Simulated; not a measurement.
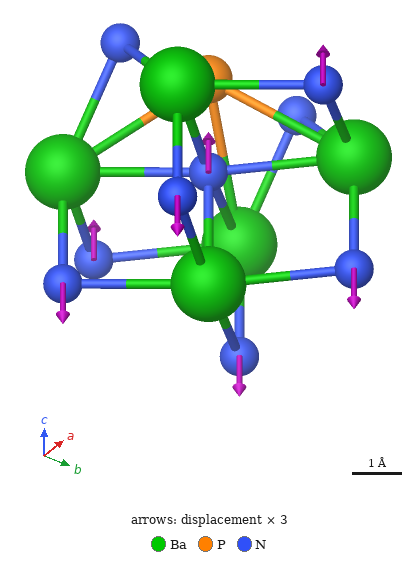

This is a relaxation of a crystal of Ba₂PN₃ (built on the Sr2PdO3-71 type type). The starting structure is drawn; purple arrows show the displacements (the part carried along by the change of the cell is left out), 3 times their true length.

The picture is a ball-and-stick view of the atoms within 4.2 Å of the atom that moves most (axes of the conventional cell (2 times the calculation's cell)), seen from a free direction. Lengths and directions refer to the drawn axes.

The calculation used DFT, PBEsol, plane waves, PAW.

The input:
```yaml
crystal:
  lattice:
    - [-1.988982, 2.25053001, 7.19760656]
    - [1.988982, -2.25053001, 7.19760656]
    - [1.988982, 2.25053001, -7.19760656]
  atoms:
    - { symbol: Ba, position: [0.64700792, 0.64700792, 0.0] }
    - { symbol: Ba, position: [0.35299208, 0.35299208, 0.0] }
    - { symbol: P, position: [0.0, 0.0, 0.0] }
    - { symbol: "N", position: [0.8398311, 0.8398311, 0.0] }
    - { symbol: "N", position: [0.16016889, 0.16016889, 0.0] }
    - { symbol: "N", position: [0.5, 0.0, 0.5] }
kpoints:
  mp_grid: { grid: [8, 8, 8] }
hamiltonian:
  xc: pbesol
scf:
  occupations: { method: fermi_dirac, width: 0.03 }
relax:
  f_tol: 0.01
  cell: {}
  max_steps: 120
output:
  write_density: true
  write_potential: true
  elf: true
  volumetric_format: npy
```

Command:
```bash
dft run input.yaml --threads 2 --pin off --max-ram 2211MiB --backend cpu --events-out ev --progress --plain --runs-dir out
```

Question: Which element moves most?

Answer: Nitrogen: up to 0.33 Å, against 0.02 Å for barium.

Question: What did the optimiser do to the structure, and how much energy did it gain?

Answer: The largest moves relative to the cell, 0.33 Å, are those of N4 and N5. N4 goes along +c. Largest moves by element: N 0.33 Å, Ba 0.02 Å. P stays in place. Cell: a 3.978 → 4.107 Å (+3.3 %), b 4.501 → 3.903 Å (−13.3 %), c 14.395 → 12.456 Å (−13.5 %). Volume −22.5 %. Near-neighbour distances that change, for instance: P3–N4 2.306 → 1.661 Å, Ba2–P3 3.674 → 3.364 Å, P3–N6 2.251 → 1.952 Å, Ba1–N5 3.009 → 2.837 Å. New bonds form, among them: P3–N4 (2.31 → 1.66 Å). Bond angles that change, for instance: Ba1–N5–Ba1 82.7° → 92.7°, Ba1–N5–Ba1 96.8° → 86.9°, Ba1–N5–Ba2 93.6° → 86.9°. The space group stays Immm (No. 71). The energy falls by 780 meV per atom in 9 accepted moves (11 points after the start). Largest force component: 2.4 eV/Å at the start, 0.0032 eV/Å at the end. The pressure goes from −14.11 to −0.01 GPa. The SCF was repeated twice at an unchanged geometry on a basis and grid sized afresh for the cell, which shifted the energy by 1.9 meV per atom at most.

Run time: the PBEsol relaxation behind this (6 atoms in its input) needed 2.3 min (wall time) on 2 threads of Arm Neoverse V2, with a peak memory of 0.61 GiB. The host was shared with other jobs. The program was a development build.
